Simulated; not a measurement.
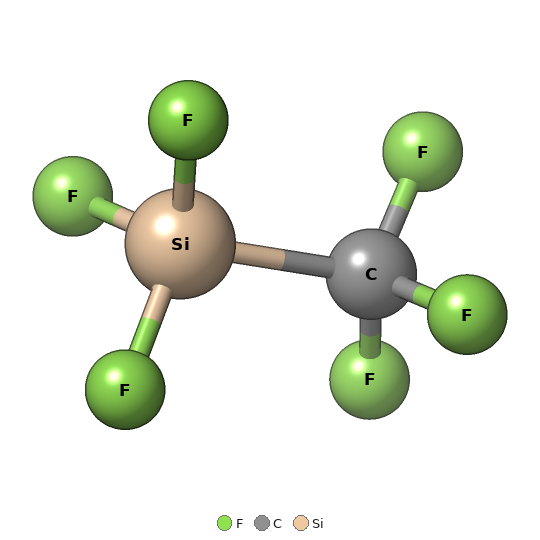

The picture shows the input geometry.

The calculation was set up as follows.

```yaml
crystal:
  periodic: [false, false, false]
  atoms:
    - {symbol: F, position_ang: [-1.881745, -0.051592, 0.283420]}
    - {symbol: C, position_ang: [-0.617956, -0.211836, 0.698352]}
    - {symbol: F, position_ang: [-0.485510, -1.478135, 1.115444]}
    - {symbol: F, position_ang: [-0.435176, 0.585800, 1.759204]}
    - {symbol: Si, position_ang: [0.626291, 0.192765, -0.695895]}
    - {symbol: F, position_ang: [0.428316, 1.677901, -1.149117]}
    - {symbol: F, position_ang: [2.083710, -0.005529, -0.160309]}
    - {symbol: F, position_ang: [0.374170, -0.766473, -1.906899]}
basis:
  gaussian: {orbitals: "6-31G*"}
hamiltonian: {xc: {name: BLYP}, dispersion: d3bjatm}
md: {timestep: 0.5 fs, n_steps: 50, ensemble: nvt_nose_hoover, temperature: 700, initial_velocities: maxwell_boltzmann, seed: 598}
```

Command:

```sh
dft run in.yaml --threads 4 --pin off --events-out ev --progress --plain --max-ram 11315MiB
```

What the program printed (its end):

```
mean field -25217.81291635 eV, -926.7375314282 hartree, gradient 1.2e-5 eV, S^2 0.000000; 1 other end points of the search recorded, 0 dependent functions left out
the calculation of the forces begins
reference -25217.81319164 eV, -926.7375415451 hartree; 37, 37 occupied and 87, 87 virtual orbitals, 1125 factors
md step    50: t =    25.00 fs  T =   282.6 K  F+E_penalty+E_count = -25218.12343416 eV  E_kin = 0.219149 eV  conserved = -25217.90750204 eV  (29 SCF iters)
Total energy: -25218.12370945 eV, -926.7489528641 hartree
Atom 0 at    -1.937820    -0.083310     0.303625 Å, force     0.157593     0.772403     1.002243 eV/Å
Atom 1 at    -0.648793    -0.126091     0.784716 Å, force     0.978293    -1.197066    -2.022956 eV/Å
Atom 2 at    -0.434691    -1.483033     1.060392 Å, force    -0.064790     0.576002     0.926862 eV/Å
Atom 3 at    -0.386509     0.674966     1.874016 Å, force    -0.868620    -0.903469    -0.838032 eV/Å
Atom 4 at     0.596434     0.134205    -0.718391 Å, force     0.355160     0.661629    -0.348539 eV/Å
Atom 5 at     0.411849     1.677761    -1.177287 Å, force     0.119575    -0.468022     0.029843 eV/Å
Atom 6 at     2.068892    -0.029642    -0.031025 Å, force    -0.818643    -0.170561    -0.716825 eV/Å
Atom 7 at     0.425677    -0.762410    -2.109322 Å, force     0.141432     0.729083     1.967404 eV/Å
Dipole moment:    -0.070144    -0.028055     0.060118 e Å
```

Self-consistency was reached.

The calculation behind this (8 atoms in its input) took 24 s on 4 threads of AMD EPYC 9R45. The host was shared with other jobs. The program was a development build.
